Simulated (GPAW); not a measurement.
# 1 ML Cr on Cu(111), fcc site, 3 substrate layers: which magnetic order is lowest, part 2 of 2

Wanted: the moments of 1 ML Cr on Cu(111), fcc site, 3 substrate layers and the energy of each order that was tried.

GPAW 26.7.0; PBE; plane waves with GPAW's PAW setups, scalar-relativistic.

So far. Step 2 (Run 1 (ferro +)): After 43 cycles the seed has died away: no moment is left.

## (3) Order 2, typed as antiferro q=(0,1/2,0) +-

An opposed order shows whether the pairs that it reverses prefer unlike signs.

This order needs a doubled cell of 8 atoms. Its mesh is chosen so that both cells sample the same points.

Input file order2.py:

```python
import json
import numpy as np
from ase import Atoms
from ase.parallel import paropen, parprint
from gpaw import GPAW

atoms = Atoms(['Cu', 'Cu', 'Cu', 'Cu', 'Cu', 'Cu', 'Cr', 'Cr'],
    cell=[[2.556191, 0.0, 0.0],
         [-2.556192, 4.427452, 0.0],
         [0.0, 0.0, 20.263696]],
    scaled_positions=[[0.0, 0.0, 0.345445],
         [0.0, 0.5, 0.345445],
         [0.666667, 0.1666665, 0.448443],
         [0.666667, 0.6666665, 0.448443],
         [0.333333, 0.3333335, 0.551441],
         [0.333333, 0.8333335, 0.551441],
         [0.0, 0.0, 0.654555],
         [0.0, 0.5, 0.654555]],
    pbc=True,
    magmoms=[0.0, 0.0, 0.0, 0.0, 0.0, 0.0, 2.5, -2.5])
atoms.calc = GPAW(mode={'name': 'pw', 'ecut': 500},
    xc='PBE',
    kpts={'size': (16, 8, 1), 'gamma': True},
    occupations={'name': 'fermi-dirac', 'width': 0.05},
    convergence={'density': 1e-05, 'energy': 1e-05},
    maxiter=250,
    symmetry={'tolerance': 1e-4},
    txt='order2.txt')
e = atoms.get_potential_energy(force_consistent=True)
res = {'free_energy': e, 'energy_sigma0': atoms.get_potential_energy(), 'fermi_energy': atoms.calc.get_fermi_level()}
res['moments'] = atoms.get_magnetic_moments().tolist()
res['total'] = atoms.get_magnetic_moment()
parprint('site moments (muB):', np.round(res['moments'], 3))
parprint(f"total moment: {res['total']:.3f} muB")
parprint(f'free energy: {e:.6f} eV')
atoms.calc.write('order2.gpw')
with paropen('results.json', 'w') as f:
    json.dump(res, f)
```

Launch:

```
> OMP_NUM_THREADS=1 mpirun -n 4 gpaw python order2.py > order2.log
```

The program printed:

```text
site moments (muB): [ 1.000e-03 -1.000e-03  1.000e-02 -1.000e-02 -1.200e-02  1.200e-02
  2.483e+00 -2.483e+00]
total moment: 0.000 muB
free energy: -37.011902 eV

--- order2.txt ---
Input parameters:
  mode=PW(ecut=500),
  convergence={'density': 1e-05, 'energy': 1e-05},
  kpts=MonkhorstPack(size=(16, 8, 1), gamma=True),
  maxiter=250,
  occupations=Occupations(name='fermi-dirac', width=0.05),
  symmetry=Symmetry(tolerance=0.0001),
  xc=XC(name='PBE')

Diagonalizing LCAO Hamiltonian
Converting LCAO to pw mode

         Cr
          Cr

           Cu

            Cu
              Cu

         Cu
          Cu

Atoms  # Å, Bohr magnetons
|   | symbol |         x |        y |         z |    initial magnetic moments |
|---|--------|-----------|----------|-----------|-----------------------------|
| 0 |     Cu |  0.000000 | 0.000000 |  6.999992 | ( 0.0000,  0.0000,  0.0000) |
| 1 |     Cu | -1.278096 | 2.213726 |  6.999992 | ( 0.0000,  0.0000,  0.0000) |
| 2 |     Cu |  1.278097 | 0.737908 |  9.087113 | ( 0.0000,  0.0000,  0.0000) |
| 3 |     Cu |  0.000001 | 2.951634 |  9.087113 | ( 0.0000,  0.0000,  0.0000) |
| 4 |     Cu | -0.000002 | 1.475818 | 11.174233 | ( 0.0000,  0.0000,  0.0000) |
| 5 |     Cu | -1.278098 | 3.689544 | 11.174233 | ( 0.0000,  0.0000,  0.0000) |
| 6 |     Cr |  0.000000 | 0.000000 | 13.263704 | ( 0.0000,  0.0000,  2.5000) |
| 7 |     Cr | -1.278096 | 2.213726 | 13.263704 | ( 0.0000,  0.0000, -2.5000) |

Unit cell  # Å
| periodic |         x |        y |         z |   lengths |     angles |
|----------|-----------|----------|-----------|-----------|------------|
|      yes |  2.556191 | 0.000000 |  0.000000 |  2.556191 |  90.000000 |
|      yes | -2.556192 | 4.427452 |  0.000000 |  5.112382 |  90.000000 |
|      yes |  0.000000 | 0.000000 | 20.263696 | 20.263696 | 120.000014 |

Number of symmetries: 1

BZ-sampling:
  Number of BZ points: 128
  Number of IBZ points: 66

  Monkhorst-Pack size: [16, 8, 1]
  Monkhorst-Pack shift: [0.03125, 0.0625, 0.0]

Plane wave coefficients: 5864
Cutoff: 500.0 eV

Spin-components: 2 (collinear spins)
Bands:           51
Projectors:      48
Spin-degeneracy: 1
Datatype:        complex128

Parallelization:
  kpt:    4
  domain: 1
  band:   1

Density:
  Valence electrons: 78.0
  Components: 2
  Grid points: [ 14  27 105]
  Charge: 0.0  # |e|

Potential:
  Grid points: [ 14  27 105]

[... setups left out ...]
Reference energy: -327293.465946  # eV

eigensolver:
  PPCG
  Converge bands: occupied
  niter=2

density mixing:
  MSR1-Mixer
  Pratt-step length: 0.05
  Maximum mixing coefficient: 0.75
  Old densities: 10
  SVD Regularization: 0.005
  Good broyden scale: 1.0
  Trust region scale: 1.0
  Backstep threshold: 4.0
  History deletion threshold: 6.0
  Fourier metric: weight=20.0, sigma=0.015

occupation numbers:
  Fermi-Dirac:
    width: 0.0500  # eV

poisson solver:
  ecut: 4000.0  # eV

xc functional:
  name: PBE with 2 nearest neighbor stencil

convergence criteria:
- Maximum integral of absolute [dens]ity change: 1e-05 electrons / valence electron
- Maximum [total energy] change in last 3 cyles: 1e-05 eV / valence electron
- Maximum integral of absolute [eigenst]ate change: 4e-08 eV^2 / valence electron
maximum number of iterations: 250

SCF iterations
|iter     |      energy | eigst |  dens |  magmom |
|---------|-------------|-------|-------|---------|
|iter:   1|       0s |  -96.098122 | +0.42 |       |  +0.0000|
|iter:   2|      31s | -280.386904 | +2.07 | -0.37 |  +0.0000|
|iter:   3|      63s |  -48.896307 | +1.15 | -0.26 |  +0.0000|
|iter:   4|      90s |  -38.336954 | +0.80 | -0.66 |  -0.0001|
|iter:   5|     123s |  -38.806976 | -0.36 | -1.04 |  -0.0001|
|iter:   6|     148s |  -37.403625 | -1.18 | -1.09 |  -0.0002|
|iter:   7|     174s |  -37.237396 | -1.74 | -1.40 |  -0.0002|
|iter:   8|     199s |  -36.944076 | -1.80 | -1.48 |  -0.0001|
|iter:   9|     225s |  -36.901605 | -2.32 | -1.67 |  -0.0001|
|iter:  10|     250s |  -36.950848 | -2.46 | -1.79 |  -0.0002|
[... 13 iterations left out ...]
|iter:  24|     601s |  -36.991147c| -5.36 | -3.34 |  +0.0002|
|iter:  25|     629s |  -36.991148c| -5.62 | -3.58 |  +0.0001|
|iter:  26|     656s |  -36.991132c| -5.97 | -3.83 |  +0.0001|
|iter:  27|     681s |  -36.991151c| -6.32 | -4.06 |  +0.0001|
|iter:  28|     709s |  -36.991144c| -6.51 | -3.81 |  +0.0001|
|iter:  29|     735s |  -36.991144c| -7.19 | -4.40 |  +0.0001|
|iter:  30|     761s |  -36.991146c| -7.30 | -4.65 |  +0.0001|
|iter:  31|     787s |  -36.991146c| -7.59c| -4.70 |  +0.0000|
|iter:  32|     813s |  -36.991146c| -8.02c| -4.87 |  +0.0000|
|iter:  33|     825s |  -36.991146c| -7.59c| -5.09c|  +0.0000|

Converged in 33 steps
Energy contributions relative to reference atoms: (reference = -327293.465946)

Energy contributions:
  Kinetic:         -88.326820
  Coulomb:          64.617951
  Zero:              0.687497
  External:          0.000000
  Xc:              -13.949020
  Entropy:          -0.041511
  Spinorbit:         0.000000
  ----------------------------
  Free energy:     -37.011902
  Extrapolated:    -36.991146

dipole moment: (-11.776775, -20.373056, -0.028832)  # |e|*Ang

Total magnetic moment: (0.000000, 0.000000, 0.000030)

Local magnetic moments
|        x |        y |         z |
|----------|----------|-----------|
| 0.000000 | 0.000000 |  0.000577 |  # Cu   0
| 0.000000 | 0.000000 | -0.000577 |  # Cu   1
| 0.000000 | 0.000000 |  0.010032 |  # Cu   2
| 0.000000 | 0.000000 | -0.010032 |  # Cu   3
| 0.000000 | 0.000000 | -0.011846 |  # Cu   4
| 0.000000 | 0.000000 |  0.011847 |  # Cu   5
| 0.000000 | 0.000000 |  2.483149 |  # Cr   6
| 0.000000 | 0.000000 | -2.483124 |  # Cr   7

Fermi level: 0.878
Eigenvalues  # (at kpt = [0.000, 0.000, 0.000])
| band index |      eig [eV] | occ [0-1] |      eig [eV] | occ [0-1] |
|------------|---------------|-----------|---------------|-----------|
|          0 |        -7.991 |     1.000 |        -7.991 |     1.000 |
|        ... |               |           |               |           |
|         32 |        -0.788 |     1.000 |        -0.788 |     1.000 |
|         33 |        -0.708 |     1.000 |        -0.708 |     1.000 |
|         34 |        -0.584 |     1.000 |        -0.584 |     1.000 |
|         35 |        -0.474 |     1.000 |        -0.474 |     1.000 |
|         36 |        -0.112 |     1.000 |        -0.112 |     1.000 |
|         37 |         0.445 |     1.000 |         0.445 |     1.000 |
|         38 |         0.597 |     0.996 |         0.597 |     0.996 |
|         39 |         0.728 |     0.952 |         0.728 |     0.952 |
|         40 |         1.077 |     0.018 |         1.077 |     0.018 |
|         41 |         1.175 |     0.003 |         1.175 |     0.003 |
|         42 |         1.501 |     0.000 |         1.501 |     0.000 |
|         43 |         2.275 |     0.000 |         2.275 |     0.000 |
|         44 |         2.473 |     0.000 |         2.473 |     0.000 |
|         45 |         3.047 |     0.000 |         3.047 |     0.000 |
|         46 |         3.453 |     0.000 |         3.453 |     0.000 |
|         47 |         3.771 |     0.000 |         3.771 |     0.000 |
|        ... |               |           |               |           |
|         50 |         5.438 |     0.000 |         5.438 |     0.000 |

No gap
No difference between direct/indirect transitions
```

Elapsed: 15 min, on 4 MPI ranks of Intel Xeon Platinum 8259CL at 2.50GHz (Skylake/Cascade Lake), shared host; peak memory 1.8 GiB; 59 min of CPU time.

Spin moment in the augmentation sphere by atom:

| atom | spin moment in the augmentation sphere (μB) |
| --- | --- |
| Cu1 | 0.00 |
| Cu2 | 0.00 |
| Cu3 | 0.01 |
| Cu4 | -0.01 |
| Cu5 | -0.01 |
| Cu6 | 0.01 |
| Cr7 | 2.48 |
| Cr8 | -2.48 |

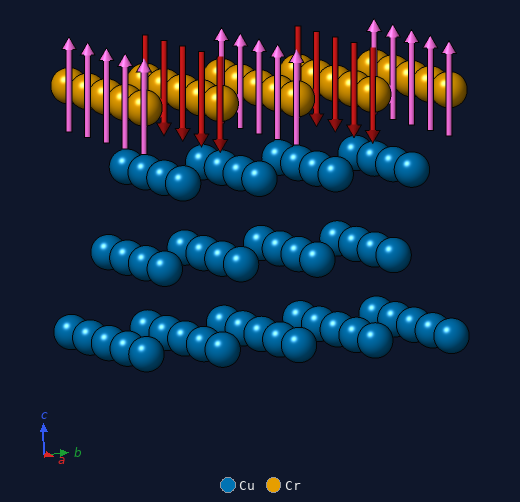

Spin moment in the augmentation sphere as arrows, the longest 2.48 μB. Up and down stand for the sign. Arrows give size and sign along the axis of quantisation, drawn up and down the page. The two directions have two colours. 4×2×1 cells are drawn. Some periodic images of atoms are drawn too.

Read from the output:

| Item | Value |
| --- | --- |
| magnetization | 0 μB |
| final state | antiferromagnetic |

It lies 202 meV a seeded atom under the first start, and its largest moment is 2.48 μB against 7.8e-5 μB.

## (4) Start 3: no spin polarisation

A run without seeds gives the energy of the state without moments.

Input file nospin.py:

```python
import json
import numpy as np
from ase import Atoms
from ase.parallel import paropen, parprint
from gpaw import GPAW

atoms = Atoms(['Cu', 'Cu', 'Cu', 'Cr'],
    cell=[[2.556191, 0.0, 0.0],
         [-1.278096, 2.213726, 0.0],
         [0.0, 0.0, 20.263696]],
    scaled_positions=[[0.0, 0.0, 0.345445],
         [0.666667, 0.333333, 0.448443],
         [0.333333, 0.666667, 0.551441],
         [0.0, 0.0, 0.654555]],
    pbc=True)
atoms.calc = GPAW(mode={'name': 'pw', 'ecut': 500},
    xc='PBE',
    kpts={'size': (16, 16, 1), 'gamma': True},
    occupations={'name': 'fermi-dirac', 'width': 0.05},
    convergence={'density': 1e-05, 'energy': 1e-05},
    maxiter=250,
    symmetry={'tolerance': 1e-4},
    txt='nospin.txt')
e = atoms.get_potential_energy(force_consistent=True)
res = {'free_energy': e, 'energy_sigma0': atoms.get_potential_energy(), 'fermi_energy': atoms.calc.get_fermi_level()}
parprint(f'free energy: {e:.6f} eV')
atoms.calc.write('nospin.gpw')
with paropen('results.json', 'w') as f:
    json.dump(res, f)
```

Launch:

```
> OMP_NUM_THREADS=1 mpirun -n 4 gpaw python nospin.py > nospin.log
```

The program printed:

```text
free energy: -18.303579 eV

--- nospin.txt ---
Input parameters:
  mode=PW(ecut=500),
  convergence={'density': 1e-05, 'energy': 1e-05},
  kpts=MonkhorstPack(size=(16, 16, 1), gamma=True),
  maxiter=250,
  occupations=Occupations(name='fermi-dirac', width=0.05),
  symmetry=Symmetry(tolerance=0.0001),
  xc=XC(name='PBE')

Diagonalizing LCAO Hamiltonian
Converting LCAO to pw mode

       Cr

        Cu

           Cu

[...]
|          0 |        -8.090 |     2.000 |
|        ... |               |           |
|         14 |        -1.293 |     2.000 |
|         15 |        -1.293 |     2.000 |
|         16 |        -1.076 |     2.000 |
|         17 |        -0.906 |     2.000 |
[...]
|         24 |         2.165 |     0.000 |
|         25 |         5.220 |     0.000 |
|         26 |         5.583 |     0.000 |
|         27 |         6.975 |     0.000 |

No gap
No difference between direct/indirect transitions

[key lines of the parts left out:]
Free energy:     -18.303579
Converged in 20 steps
dipole moment: (-5.919786, -10.231862, -0.041924)  # |e|*Ang
Fermi level: 0.727
```

Wall time 39 s (4 MPI ranks); peak memory 0.81 GiB; 2.6 min of CPU time.

Read from the output:

```yaml
final_state: non-magnetic (no spin polarisation)
```

It ends in the same state without moments as the first start; the 1.2e-6 meV between them is numerical noise.

## (5) Ranking

These are free energies at a smearing of 0.05 eV, so its entropy term is in the differences. They are divided by the number of seeded atoms, so that cells of unlike size compare. Wavevectors q in the names are fractions of the reciprocal vectors of the first run's cell.

Orders:

| start | final state | typed order kept | energy over the lowest (meV a seeded atom) | largest site moment (μB) | net moment (μB a primitive cell) | mesh matched | CPU time (s) |
| --- | --- | --- | --- | --- | --- | --- | --- |
| ferro + | non-magnetic | no | 202.4 | 7.77e-5 | 1.20e-4 | yes | 628.4 |
| antiferro q=(0,1/2,0) +- | antiferromagnetic | yes | 0 | 2.483 | 0 | yes | 3521 |
| no spin polarisation | non-magnetic | - | 202.4 | 0 | 0 | yes | 156.6 |

## (6) What came out

```yaml
lowest_state_found: antiferromagnetic (typed antiferro q=(0,1/2,0) +-)
largest_site_moment: 2.48 μB
next_state: non-magnetic, 202 meV a seeded atom higher
energy_gained_by_spin_polarisation: 202 meV a seeded atom
```

What this shows: The lowest state found is antiferromagnetic, reached from the start antiferro q=(0,1/2,0) +-, with moments up to 2.48 μB. 1 start left the typed pattern (a sign turned or a seeded moment died), so such an energy belongs to the state reached, not the one typed. This is the lowest of 3 finished starts, no proof of the ground state.

[Logs and program files are shortened in this print: banners, set-up blocks, solver, clock and traceback lines can be left out without a mark of their own.]

[Logs are printed without paths, hosts, clocks, repeated set-up lines and the standing remarks that a program may print on its own settings, such as how far it seeks lower states.]

[Hosts, paths, dates, database ids (printed as entryN), source tags and the programs' standing remarks are cut or masked in the printed files.]

[Where a cell is said to come from a database of computed structures, the database is the Materials Project.]
